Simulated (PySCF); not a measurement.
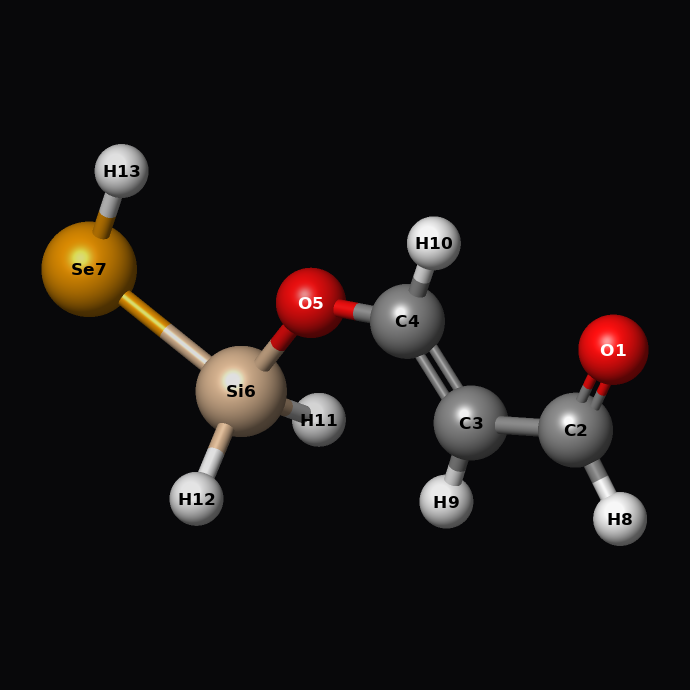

The geometry was computed by an optimisation with GFN2-xTB. No frequency run is at hand to confirm it as a minimum. Properties computed with B3LYP/pcJ-1 (pcSseg-1 on Se) indirect spin-spin coupling, non-relativistic, gas phase (PySCF 2.14.0). Isotopes: 13C, 1H, 17O, 29Si.

Give the spin–spin coupling constants of these pairs, with the number of bonds between them: O5/Si6, Si6/H11, C4/Si6, Si6/H13, C3/Si6, Si6/H10.

| pair | bonds apart | J (Hz) |
| --- | --- | --- |
| O5, Si6 | 1 | −34.7 |
| Si6, H11 | 1 | −260.1 |
| C4, Si6 | 2 | 4.1 |
| Si6, H13 | 2 | 3.3 |
| C3, Si6 | 3 | −4.3 |
| Si6, H10 | 3 | −12.3 |

The geometry is semi-empirical. Around Se, Si such bond lengths and angles can be off by a tenth of an ångström or more and by several degrees, and values that hang on the shape move with them.

The PySCF run behind this (13 atoms in its input) took 2.2 min of wall time on one thread of Arm Neoverse N1, with a peak memory of 1.1 GiB. The host was shared with other jobs.
